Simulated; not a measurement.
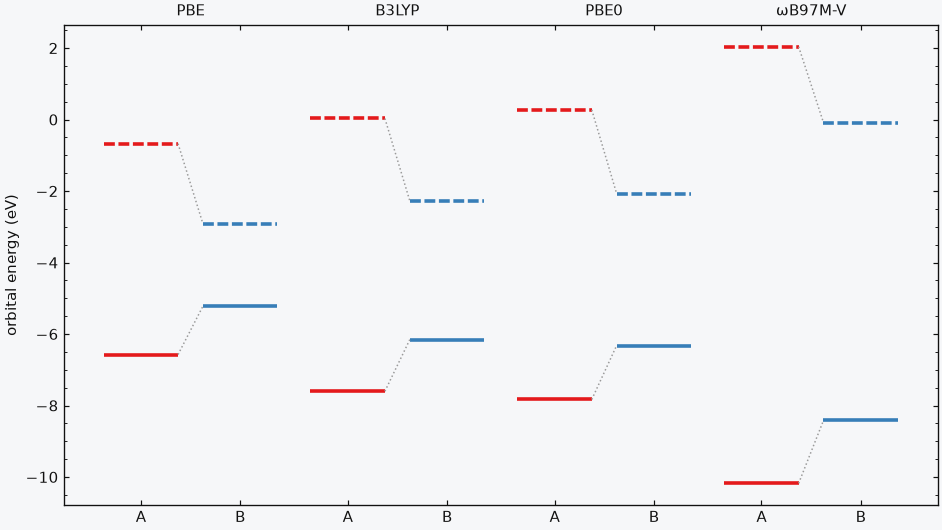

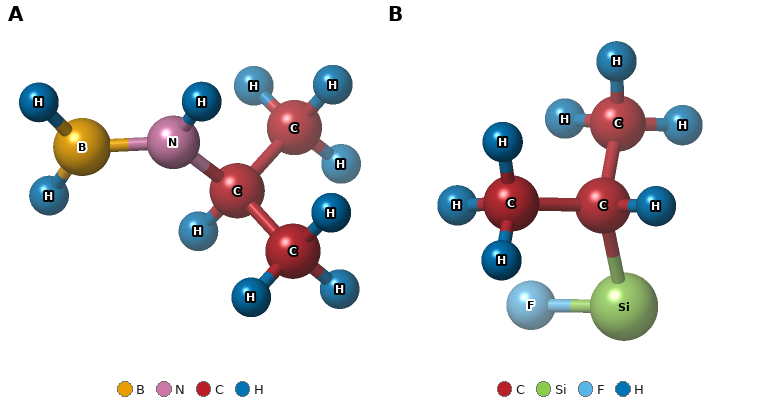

One change: A, C₃H₁₀BN (SMILES BNC(C)C), becomes B, C₃H₇FSi (SMILES CC(C)[Si]F). BNH₃ (bound through N) on C is replaced by SiF (bound through Si). HOMO (solid) and LUMO (dashed) computed in def2-TZVPP at PBE0-D4/def2-TZVP geometries, both minima by their frequencies, gas phase. Empty levels above zero depend strongly on the basis.

> What does the change do to HOMO and LUMO?

PBE: the HOMO rises by 1.35 eV, the LUMO falls by 2.24 eV, and the separation goes from 5.90 to 2.31 eV. B3LYP: the HOMO rises by 1.44 eV, the LUMO falls by 2.30 eV, and the separation goes from 7.63 to 3.89 eV. PBE0: the HOMO rises by 1.51 eV, the LUMO falls by 2.34 eV, and the separation goes from 8.10 to 4.25 eV. ωB97M-V: the HOMO rises by 1.76 eV, the LUMO falls by 2.12 eV, and the separation goes from 12.21 to 8.33 eV.

> Do the functionals agree on the effect?

They agree on the direction for both levels; the HOMO shift lies between 1.35 and 1.76 eV and the LUMO shift between −2.34 and −2.12 eV, while the separations themselves differ by up to 6.3 eV between functionals.

Note: one conformer of each flexible molecule.
